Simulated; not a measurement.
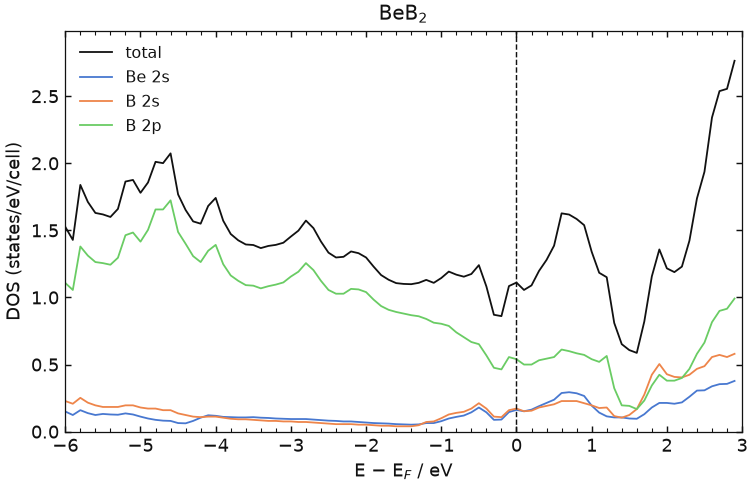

Density of states. Energies are counted from the Fermi level. The partial curves are projected on Löwdin-orthogonalised atomic shells.

System: BeB2, space group P6/mmm, 6 atoms in the cell.

Space group P6/mmm (No. 191). a = 3.264 Å, b = 3.264 Å, c = 5.344 Å, α = 90.00°, β = 90.00°, γ = 120.00°
| atom | site | symmetry | x | y | z |
| --- | --- | --- | --- | --- | --- |
| Be | 2c | -6m2 | 0.3333 | 0.6667 | 0.0000 |
| B | 4h | 3m. | 0.3333 | 0.6667 | 0.3335 |

Method: DFT PBE, scalar-relativistic, plane waves, PAW, no spin polarisation, 15×15×8 k mesh, 420 eV cutoff.

> Metal or insulator, and how many states lie at the Fermi level?

It is a metal. The density of states at the Fermi level is about 1 per eV and cell (mean within 0.25 eV), or 0.17 per atom.

> What carries the states at the Fermi level?

By projected weight, the states within 0.3 eV of the Fermi level are B 2p (65 %), B 2s (20 %) and Be 2s (15 %); the projections cover about 75 % of the total there.

The structure is an invented one, so it need not be a known or stable phase.

The PBE single point behind this (6 atoms in its input) took 16 s of wall time on one thread of Arm Neoverse V2, with a peak memory of 0.4 GiB. The command was `dft run input.yaml --threads 1 --pin off --max-ram 2048MiB --backend cpu --events-out ev --progress --plain --runs-dir out`. The host was shared, so the time is rough. The program was a development build.
